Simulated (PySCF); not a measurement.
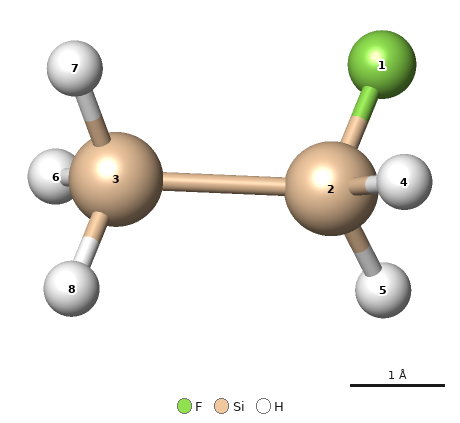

This is the input geometry for a relaxation of Si2H5F. The picture is a ball-and-stick view, seen face on.

The start comes from GFN2-xTB. Its atoms were then displaced at random by about 0.01 Å.

Level of theory: PySCF, PBE0-D3(BJ)/def2-SVP geometry optimisation, gas phase.

```xyz
8

F     1.8669    0.1087    1.2102
Si    1.1035   -0.0731   -0.2209
Si   -1.1843    0.0561    0.1142
H     1.6684   -1.3558   -0.6638
H     1.7074    0.9790   -1.0430
H    -1.5949    1.3574    0.6619
H    -1.6546   -0.9714    1.0418
H    -1.8573   -0.1201   -1.1527
```

What does the optimiser find from here?

Answer. Over 4 geometry steps the energy falls by 16.0 kJ/mol. H4 moves most after the best rigid fit: 0.12 Å. By element the largest moves are H 0.12 Å, F 0.08 Å, Si 0.07 Å. Near-neighbour distances that change, for instance: Si3–H8 1.445 → 1.496 Å, Si3–H7 1.462 → 1.494 Å, Si2–Si3 2.316 → 2.342 Å, Si2–H4 1.470 → 1.493 Å. Bond angles that change, for instance: F1–Si2–H4 100.5° → 108.2°, Si3–Si2–H4 118.2° → 111.5°, F1–Si2–H5 102.7° → 108.1°.

The structure at the end:

```xyz
8

F     1.8603    0.1343    1.2873
Si    1.1533   -0.0655   -0.1710
Si   -1.1683    0.0550    0.1151
H     1.5708   -1.3926   -0.7128
H     1.6503    1.0108   -1.0783
H    -1.5512    1.3922    0.6606
H    -1.6258   -1.0112    1.0566
H    -1.8344   -0.1422   -1.2100
```

The end point in the same view:

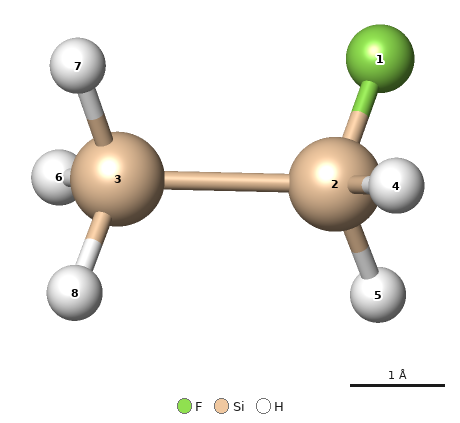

Run time: the PBE0-D3(BJ)/def2-SVP geometry optimisation behind this (8 atoms in its input) needed 14 s (wall time) on one thread of Arm Neoverse N1, with a peak memory of 0.32 GiB. The host was shared with other jobs, which can slow a run.
